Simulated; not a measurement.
A series of calculations on AsH2S

Part 1: Relaxation

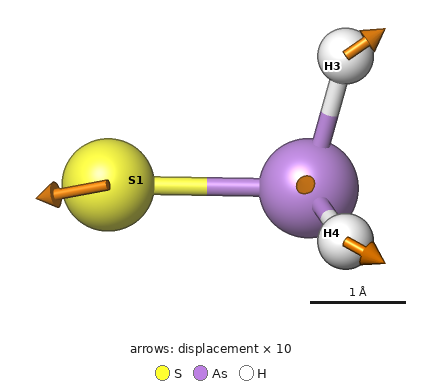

A relaxation of AsH2S (charge −1). The starting structure is drawn; orange arrows show the displacements, 10 times their true length. The two geometries are superimposed by the best rigid fit.

A ball-and-stick model, seen at a tilt.

The run was meant to prepare an end point of a later path (hydrogen shift) calculation, from a guessed geometry; whether the relaxed structure still is that end point isn't judged here.

Computed with RKS B3LYP-D4/def2-SVP. Settings: no spin polarisation; force threshold 0.02 eV/Å; at most 50 steps.

Describe the change and its energy.

Over 4 geometry steps the energy falls by 7.08 kJ/mol. The largest force component goes from 1.2 to 0.0045 eV/Å. The atom that moves furthest after the best rigid fit is the S atom (0.086 Å). By element the largest moves are S 0.086 Å, H 0.052 Å, As 0.024 Å. Among the contacts that change: As–S 2.111 → 2.179 Å, As–H 1.556 → 1.579 Å. Among the angles between lasting bonds that change: S–As–H 102.8° → 105.7°.

Limits of the set-up: the basis has no diffuse functions, which an anion needs.

Part 2: Relaxation

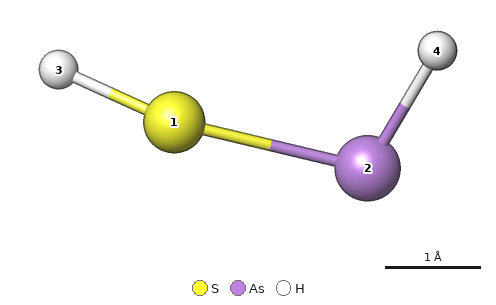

This is the input geometry for a relaxation of AsH2S (charge −1). A ball-and-stick model, seen at a tilt.

The run was meant to prepare an end point of a later path (hydrogen shift) calculation, from a guessed geometry; whether the relaxed structure still is that end point isn't judged here.

Method: RKS B3LYP-D4/def2-SVP.

The input:
```yaml
crystal:
  periodic: [false, false, false]
  atoms:
    - { symbol: S, position_ang: [-1.59626, 0.05533, 0.90963] }
    - { symbol: As, position_ang: [0.10894, -0.6267, -0.13206] }
    - { symbol: H, position_ang: [-2.6712, 0.88688, 1.14927] }
    - { symbol: H, position_ang: [1.26243, 0.18271, 0.52783] }
total_charge: -1
basis:
  gaussian: { orbitals: def2-SVP }
hamiltonian:
  xc: b3lyp
  dispersion: d4
relax:
  f_tol: 0.02
  max_steps: 50
```

Command:
```bash
dft run input.yaml --threads 1 --pin off --max-ram 2048MiB --backend cpu --events-out ev --progress --plain --runs-dir out
```

Q: What does the optimiser find from here?

A: Over 7 accepted moves (8 points after the start) the energy falls by 1.671 eV. The largest force component goes from 4 to 0.0066 eV/Å. The line search rejected the trial step at point 5 of the run, counted from 0. H3 moves most after the best rigid fit: 0.48 Å. By element the largest moves are H 0.48 Å, S 0.46 Å, As 0.19 Å. Some distances before and after: S1–As2 2.111 → 2.324 Å, S1–H3 1.380 → 1.369 Å. Bond angles that change, for instance: As2–S1–H3 155.4° → 103.5°, S1–As2–H4 102.8° → 95.6°. Cost: 17 s on 1 thread of Arm Neoverse V1, on a shared host, peak memory 0.11 GiB.

Step by step:

```json
{"step": "0", "E − E(0), eV": "0.0000", "largest force component, eV/Å": "3.9720", "note": ""}
{"step": "1", "E − E(0), eV": "-1.0600", "largest force component, eV/Å": "1.8392", "note": ""}
{"step": "2", "E − E(0), eV": "-1.5057", "largest force component, eV/Å": "1.0622", "note": ""}
{"step": "3", "E − E(0), eV": "-1.6075", "largest force component, eV/Å": "0.6482", "note": ""}
{"step": "4", "E − E(0), eV": "-1.6456", "largest force component, eV/Å": "0.2427", "note": ""}
{"step": "5", "E − E(0), eV": "-1.6381", "largest force component, eV/Å": "0.5352", "note": "rejected"}
{"step": "6", "E − E(0), eV": "-1.6695", "largest force component, eV/Å": "0.1202", "note": ""}
{"step": "7", "E − E(0), eV": "-1.6707", "largest force component, eV/Å": "0.0342", "note": ""}
{"step": "8", "E − E(0), eV": "-1.6709", "largest force component, eV/Å": "0.0066", "note": ""}
```

The structure at the end:

```xyz
4

S    -1.7175   -0.2216    1.2564
As    0.0232   -0.5055   -0.2574
H    -2.2862    0.9621    0.8706
H     1.0844    0.2632    0.5851
```

The end point in the same view:

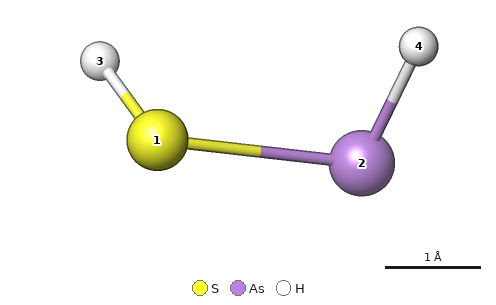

Limits of the set-up: the basis has no diffuse functions, which an anion needs.

Part 3: Path

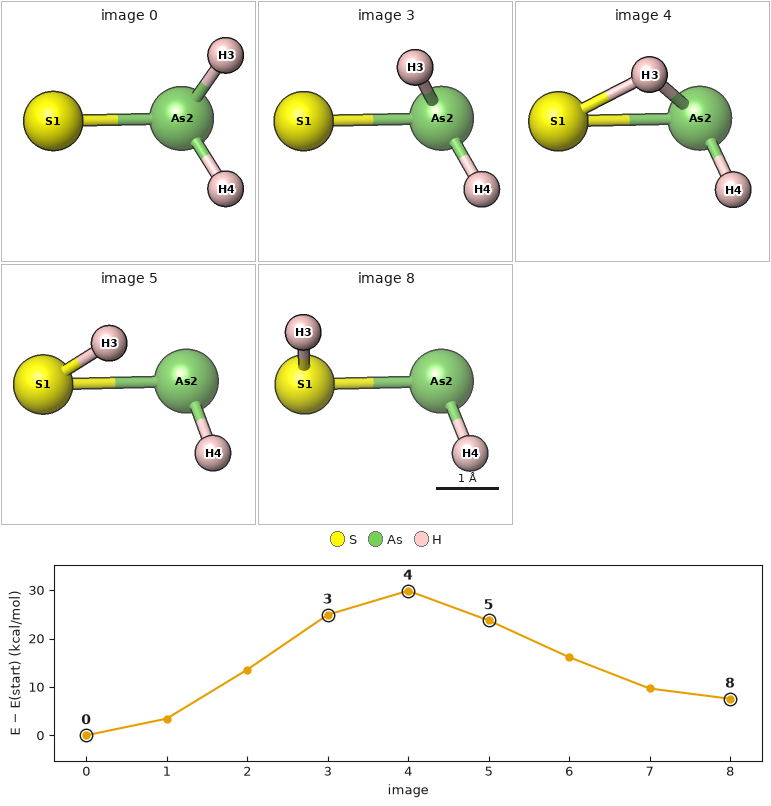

NEB run on AsH₂S (charge −1). Images are numbered from 0 (start) to 8 (end). Style: ball-and-stick. Shown face on.

Computed with RKS B3LYP-D4/def2-SVP. Run with 7 movable images; climbing image; force threshold 0.03 eV/Å; iteration limit 60; starting path through a guess of the saddle point.

What happens along the path, and what is the barrier?

Answer. A hydrogen atom shifts from one atom to another. Breaking: As2–H3 (1.58 → 1.63 at the top → 2.96 Å). Forming: S1–H3 (3.02 → 1.75 at the top → 1.37 Å). The energy climbs by 29.9 kcal/mol to image 4 and then falls by 22.3 kcal/mol, so the end point sits at +7.6 kcal/mol. The band converged in 6 iterations. The largest component of the band force went from 3.9 to 0.015 eV/Å. The climbing image converged on the top of the path. Its vibrational analysis gives one imaginary mode (945i cm⁻¹), as a transition state must have.

Limits of the set-up: the basis has no diffuse functions, which an anion needs.

Cost: 80 s on 1 thread of Arm Neoverse V1, on a shared host, peak memory 0.12 GiB.
